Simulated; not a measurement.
# Phonon dispersion of Ca

A slab with the composition Ca, 12.0 Å thick, with a = 3.807 Å in the plane. The phonons were computed with LDA by linear response on a 3 × 3 × 1 mesh of wavevectors (a plane-wave cutoff of 420 eV and 9 × 9 × 1 k-points). The density of states beside it is slightly smoothed.

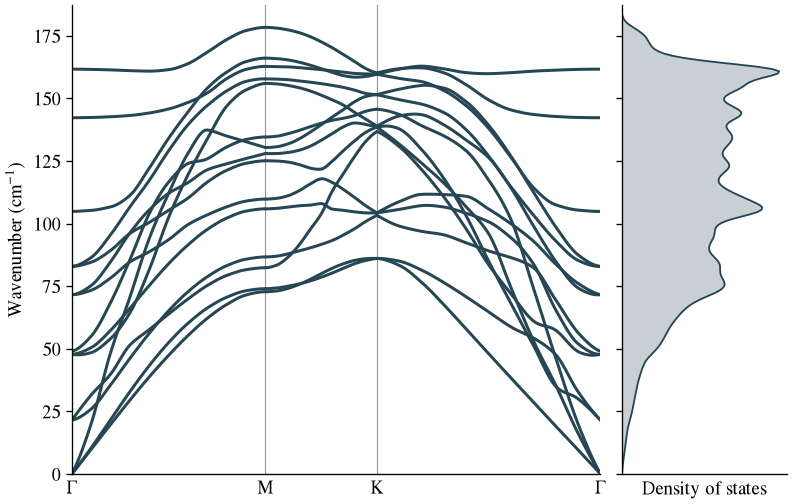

**What is the highest frequency on the path, in cm⁻¹ and in meV?** 178 cm⁻¹, which is 22.1 meV.

**Where on the path does the highest frequency lie?** At M, at 178 cm⁻¹.

Cost of the run (DFPT phonons, LDA, Ca, 5 atoms, k-mesh 9×9×1, cutoff 420 eV, q-mesh 3×3×1): 14 min of wall time on 8 threads of Arm Neoverse V2, shared host.
